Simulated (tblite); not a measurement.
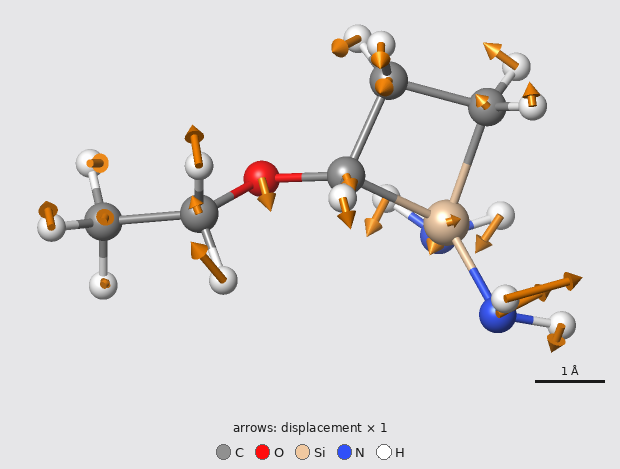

This is a relaxation of C5H14N2OSi. The starting structure is drawn; orange arrows show the displacements, at their true length. The two geometries are superimposed by the best rigid fit.

A ball-and-stick model, seen at a tilt.

Level of theory: tblite 0.8.0, GFN2-xTB geometry optimisation, gas phase. 

What happened in the run?

The atom that moves furthest after the best rigid fit is an H atom (1.30 Å). By element the largest moves are H 1.30 Å, N 1.02 Å, O 0.53 Å, C 0.50 Å, Si 0.22 Å. Near-neighbour distances that change, for instance: C–Si 1.841 → 1.927 Å, N–Si 1.786 → 1.717 Å, N–Si 1.771 → 1.724 Å, H–N 1.051 → 1.006 Å. Among the angles between lasting bonds that change: C–Si–N 111.0° → 125.8°, C–Si–N 112.7° → 126.6°, N–Si–N 116.2° → 105.3°. Among other motions, torsion angles change about C–O by about 50°, C–C by about 20°. The energy falls by 23.3 kcal/mol in 130 geometry steps. Cost: 2.2 s on 1 thread of Arm Neoverse N1 (shared host).
